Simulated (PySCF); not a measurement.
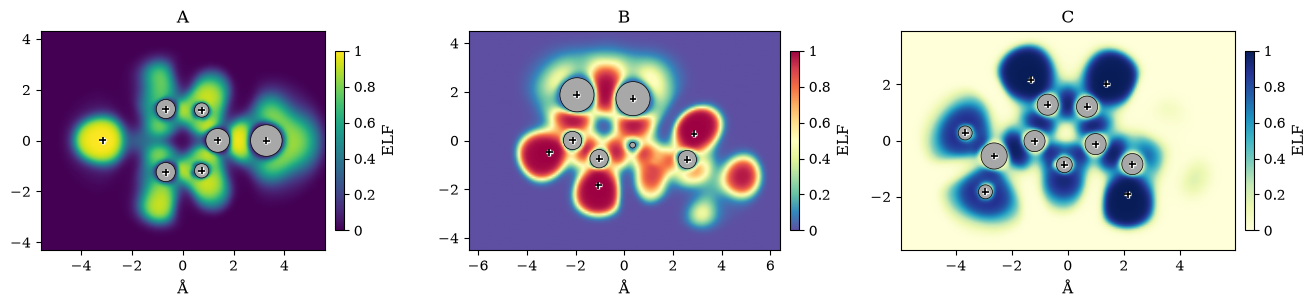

The ELF of 3 systems, each on a plane through atoms (crosses mark nuclei in the plane; grey discs cover the cores).

Theory: PBE0/pcSseg-1, SCF density, gas phase, non-relativistic (PySCF).

System 1: C₆H₄BF₅O, the plane of atoms C6, C7 and O13. Geometry: GFN2-xTB.

```xyz
17

F     3.2812    1.9142   -1.2195
B     3.1540    0.9832   -0.2978
F     4.2521    0.7246    0.3873
C     1.8444    0.2292   -0.0184
C     1.5644   -0.7571    0.9081
C     0.2133   -1.1051    0.7443
C    -0.2541   -0.3115   -0.2712
C    -1.6078   -0.2005   -0.8934
C    -2.6311    0.3050    0.1144
F    -2.8057   -0.5512    1.1307
F    -2.2846    1.4785    0.6532
F    -3.8344    0.4774   -0.4503
O     0.7139    0.4880   -0.7290
H     2.2590   -1.1683    1.6112
H    -0.3437   -1.8329    1.2971
H    -1.9591   -1.1704   -1.2542
H    -1.5688    0.5088   -1.7223
```

System 2: C₄H₁₀BO₂P, the plane of atoms O4, B5 and P6. Geometry: GFN2-xTB.

```xyz
18

C     2.2542   -0.9423    0.2915
C     0.9261   -0.2073    0.4168
C     0.7320    0.8045   -0.7162
O    -0.5460    1.4138   -0.6588
B    -1.5789    0.7584   -0.0850
P    -3.2301    1.7026    0.1163
O    -1.4962   -0.4885    0.4301
C    -0.2586   -1.1775    0.3975
H     2.3719   -1.6488    1.1092
H     3.0812   -0.2375    0.3208
H     2.3018   -1.4899   -0.6471
H     0.8915    0.3423    1.3644
H     0.8376    0.3084   -1.6895
H     1.4699    1.6104   -0.6517
H    -4.0509    0.6455   -0.2232
H    -3.2479    2.2431   -1.1543
H    -0.2281   -1.7942   -0.5099
H    -0.2383   -1.8368    1.2709
```

System 3: C₅H₁₂OSi₂ (SMILES CCO[C@H]1C=C[SiH2][SiH2]1), the plane of atoms C6, Si7 and Si8. Geometry: GFN2-xTB.

```xyz
20

C    -3.2952   -0.2904   -0.3821
C    -2.0498    0.4084    0.1387
O    -1.0051   -0.5246    0.1998
C     0.2361    0.0348    0.6140
C     1.1289   -1.1002    1.0217
C     2.4206   -1.1743    0.7188
Si    3.1734    0.1674   -0.3708
Si    1.1061    1.1196   -0.7390
H    -4.1244    0.4100   -0.4311
H    -3.5606   -1.1132    0.2763
H    -3.1023   -0.6915   -1.3732
H    -2.2355    0.8319    1.1412
H    -1.7717    1.2438   -0.5259
H     0.0512    0.6452    1.5189
H     0.6296   -1.8767    1.5902
H     2.9964   -2.0155    1.0786
H     3.8966   -0.4421   -1.4947
H     4.1590    0.9646    0.3737
H     0.4424    0.8731   -2.0225
H     0.8993    2.5405   -0.4205
```

Question: Match each panel to its system.

Answer: Panel A is system 2, C₄H₁₀BO₂P: the plane holds C, O, B, P and H. B–O (1.35 Å): the ELF peaks at about 0.90 between the atoms: a polar covalent bond. Panel B is system 3, C₅H₁₂OSi₂: the plane holds C, Si and H. C–C (1.33 Å): the ELF peaks at about 0.95 between the atoms: a multiple bond. Panel C is system 1, C₆H₄BF₅O: the plane holds F, B, C, O and H. B–F (1.32 Å): the ELF peaks at about 0.85 between the atoms, as expected for a polar covalent bond.

Time and hardware: 3 timed runs behind this (PBE0/pcSseg-1 NMR shielding; inputs of 17 to 20 atoms) took 43 to 75 s of wall time each, on one thread of Arm Neoverse V1. The hosts were shared with other jobs.
